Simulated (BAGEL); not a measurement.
**B2H4ClO− (SMILES [BH3-]B(O)Cl) at PBE0/6-311+G(d,p) (density fitting with qzvpp-jkfit)**

Aim: the energy change on altering one bond length of B2H4ClO− at PBE0/6-311+G** (density fitting with qzvpp-jkfit), from 2 runs. 

The results are computed with BAGEL 1.2.2.

2 further runs of the same task are left out: 2 set aside as unsound or not needed.

## 1. Starting point

B2H4ClO−: 8 atoms, total charge -1, spin state singlet. SMILES: `[BH3-]B(O)Cl`. The coordinates come from a GFN2-xTB relaxation. This is one conformer, not always the lowest.

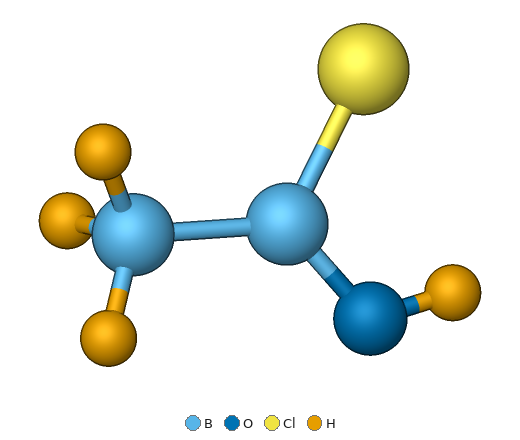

Viewed from a chosen angle; boron blue, oxygen blue, chlorine yellow, hydrogen amber.

## 2. A single-point energy at PBE0/6-311+G(d,p) (density fitting with qzvpp-jkfit)

File calc.json:

```json
{ "bagel" : [

{
  "title" : "molecule",
  "basis" : "6-311+gss.json",
  "df_basis" : "qzvpp-jkfit",
  "angstrom" : true,
  "geometry" : [
    { "atom" : "B", "xyz" : [      -0.447790,       1.016350,      -0.227060 ] },
    { "atom" : "B", "xyz" : [       0.233460,      -0.506760,       0.040260 ] },
    { "atom" : "O", "xyz" : [       1.006850,      -0.913170,       1.065530 ] },
    { "atom" : "Cl", "xyz" : [      -0.095510,      -1.942480,      -1.088400 ] },
    { "atom" : "H", "xyz" : [      -1.620560,       0.971210,       0.128850 ] },
    { "atom" : "H", "xyz" : [      -0.437240,       1.334120,      -1.405530 ] },
    { "atom" : "H", "xyz" : [       0.110170,       1.884620,       0.423290 ] },
    { "atom" : "H", "xyz" : [       1.250620,      -1.843890,       1.063070 ] }
  ]
},

{
  "title" : "ks",
  "xc_func" : "pbe0",
  "charge" : -1
},

{
  "title" : "print",
  "file" : "orbitals.molden",
  "orbitals" : true
}

]}
```

The basis set 6-311+G** is read from a file made from the Basis Set Exchange's data (not shown).

On the command line:

```bash
$ BAGEL_NUM_THREADS=1 BAGEL calc.json > calc.out
```

Output:

```text
* using 1 threads per process

  ===============================================================
  ===============================================================

  *** Geometry ***

  { "atom" : "B", "xyz" : [     -0.846200,      1.920623,     -0.429081 ] },
  { "atom" : "B", "xyz" : [      0.441175,     -0.957638,      0.076080 ] },
  { "atom" : "O", "xyz" : [      1.902671,     -1.725641,      2.013560 ] },
  { "atom" : "Cl", "xyz" : [     -0.180488,     -3.670755,     -2.056778 ] },
  { "atom" : "H", "xyz" : [     -3.062415,      1.835321,      0.243491 ] },
  { "atom" : "H", "xyz" : [     -0.826264,      2.521121,     -2.656067 ] },
  { "atom" : "H", "xyz" : [      0.208191,      3.561416,      0.799902 ] },
  { "atom" : "H", "xyz" : [      2.363329,     -3.484447,      2.008911 ] },

  Number of auxiliary basis functions:      427

  Since a DF basis is specified, we compute 2- and 3-index integrals:
    o Being stored without compression. Storage requirement is 0.049 GB

  Number of basis functions:      120
  Number of electrons      :       39

    * METHOD: MOLECULE                             0.19

  *** Kohn-Sham DFT ***

    * Removing 14829 points whose weight is below 1.00e-10
    * Grid points: 104419

  === Nuclear Repulsion ===
   129.6752458119

       - DIIS with orbital gradients will be used.

  === KS iteration (pbe0 / 6-311+gss.json) ===
      0       -513.69944528          0.19613190           0.35
      1       -386.26744920          0.22486017           0.35
      2       -492.66755088          0.16068269           0.34
      3       -571.91351801          0.09878940           0.35
      4       -568.94406356          0.10906756           0.34
      5       -586.31444991          0.04861575           0.34
      6       -579.52539461          0.10128936           0.34
      7       -586.86213903          0.02734616           0.34
      8       -587.31508646          0.01439353           0.35
      9       -587.38316151          0.00382575           0.34
     10       -587.39136707          0.00078061           0.35
     11       -587.39160300          0.00027016           0.34
     12       -587.39163533          0.00005630           0.35
     13       -587.39163690          0.00000851           0.35
     14       -587.39163695          0.00000243           0.35
     15       -587.39163695          0.00000093           0.35
     16       -587.39163695          0.00000048           0.35
     17       -587.39163695          0.00000013           0.35
     18       -587.39163695          0.00000004           0.35
     19       -587.39163695          0.00000002           0.35
     20       -587.39163695          0.00000000           0.35
    * SCF iteration converged.

    * Permanent dipole moment:
           (   -0.995123,     2.715937,    -0.250157) a.u.

    * METHOD: KS                                   7.77

    * METHOD: PRINT                                0.03

  ===============================================================
```

Wall time 8.4 s (1 thread of Arm Neoverse V2, shared host); peak memory 0.57 GiB.

## 3. The distorted shape, same level

File job.json:

```json
{ "bagel": [

{
  "title": "molecule",
  "basis": "6-311+gss.json",
  "df_basis": "qzvpp-jkfit",
  "angstrom": true,
  "geometry": [
    { "atom": "B", "xyz": [   -0.615189,    0.755852,   -0.422178 ] },
    { "atom": "B", "xyz": [    0.066061,   -0.767258,   -0.154858 ] },
    { "atom": "O", "xyz": [    0.839451,   -1.173668,    0.870412 ] },
    { "atom": "Cl", "xyz": [   -0.262909,   -2.202978,   -1.283518 ] },
    { "atom": "H", "xyz": [   -1.787959,    0.710712,   -0.066268 ] },
    { "atom": "H", "xyz": [   -0.604639,    1.073622,   -1.600648 ] },
    { "atom": "H", "xyz": [    0.110170,    1.884620,    0.423290 ] },
    { "atom": "H", "xyz": [    1.083221,   -2.104388,    0.867952 ] }
  ]
},
{ "title": "ks", "xc_func": "pbe0", "charge": -1 },
{ "title": "print", "file": "orbitals.molden", "orbitals": true }

]}
```

The basis set 6-311+G** is read from a file made from the Basis Set Exchange's data (not shown).

On the command line:

```bash
$ BAGEL_NUM_THREADS=1 BAGEL job.json > job.out
```

Output:

```text
* using 1 threads per process

  ===============================================================
  ===============================================================

  *** Geometry ***

  { "atom" : "B", "xyz" : [     -1.162539,      1.428353,     -0.797801 ] },
  { "atom" : "B", "xyz" : [      0.124837,     -1.449907,     -0.292639 ] },
  { "atom" : "O", "xyz" : [      1.586332,     -2.217911,      1.644840 ] },
  { "atom" : "Cl", "xyz" : [     -0.496826,     -4.163025,     -2.425497 ] },
  { "atom" : "H", "xyz" : [     -3.378753,      1.343051,     -0.125228 ] },
  { "atom" : "H", "xyz" : [     -1.142602,      2.028852,     -3.024786 ] },
  { "atom" : "H", "xyz" : [      0.208191,      3.561416,      0.799902 ] },
  { "atom" : "H", "xyz" : [      2.046991,     -3.976717,      1.640192 ] },

  Number of auxiliary basis functions:      427

  Since a DF basis is specified, we compute 2- and 3-index integrals:
    o Being stored without compression. Storage requirement is 0.049 GB

  Number of basis functions:      120
  Number of electrons      :       39

    * METHOD: MOLECULE                             0.19

  *** Kohn-Sham DFT ***

    * Removing 14441 points whose weight is below 1.00e-10
    * Grid points: 104807

  === Nuclear Repulsion ===
   128.7465837616

       - DIIS with orbital gradients will be used.

  === KS iteration (pbe0 / 6-311+gss.json) ===
      0       -514.01012809          0.19595048           0.38
      1       -388.95162679          0.22441271           0.36
      2       -493.21372506          0.16061697           0.36
      3       -571.62182318          0.09914283           0.36
      4       -569.19330553          0.10928342           0.36
      5       -586.32606309          0.04793573           0.37
      6       -579.19067477          0.09900262           0.36
      7       -586.79246108          0.02824866           0.36
      8       -587.27027623          0.01619629           0.36
      9       -587.35498475          0.00461378           0.36
     10       -587.36725405          0.00091458           0.36
     11       -587.36761252          0.00027806           0.36
     12       -587.36764999          0.00006452           0.36
     13       -587.36765209          0.00001154           0.36
     14       -587.36765216          0.00000460           0.35
     15       -587.36765217          0.00000174           0.36
     16       -587.36765217          0.00000087           0.36
     17       -587.36765217          0.00000020           0.35
     18       -587.36765217          0.00000004           0.36
     19       -587.36765217          0.00000002           0.36
     20       -587.36765217          0.00000001           0.36
    * SCF iteration converged.

    * Permanent dipole moment:
           (   -0.812288,     3.105012,    -0.007643) a.u.

    * METHOD: KS                                   8.11

    * METHOD: PRINT                                0.03

  ===============================================================
```

It took 8.7 s on 1 thread of Arm Neoverse V2, shared host; peak memory 0.57 GiB.

## 4. Summary of results

Level: PBE0/6-311+G** (density fitting with qzvpp-jkfit).

```
                                                              quantity          value
                                             first shape: total energy  -587.39164 Eh
                                              first shape: HOMO energy       -2.26 eV
                                              first shape: LUMO energy        3.23 eV
    first shape: HOMO–LUMO gap (to an unbound level, set by the basis)        5.49 eV
                                         distorted shape: total energy  -587.36765 Eh
                                          distorted shape: HOMO energy       -1.99 eV
                                          distorted shape: LUMO energy        3.18 eV
distorted shape: HOMO–LUMO gap (to an unbound level, set by the basis)        5.17 eV
     energy change with the B1–H7 bond stretched from 1.220 to 1.586 Å       0.653 eV
```

With the B1–H7 bond stretched from 1.220 to 1.586 Å the energy rises by 0.65 eV (63.0 kJ/mol). The first shape isn't relaxed at this level, so the change isn't measured from a minimum.
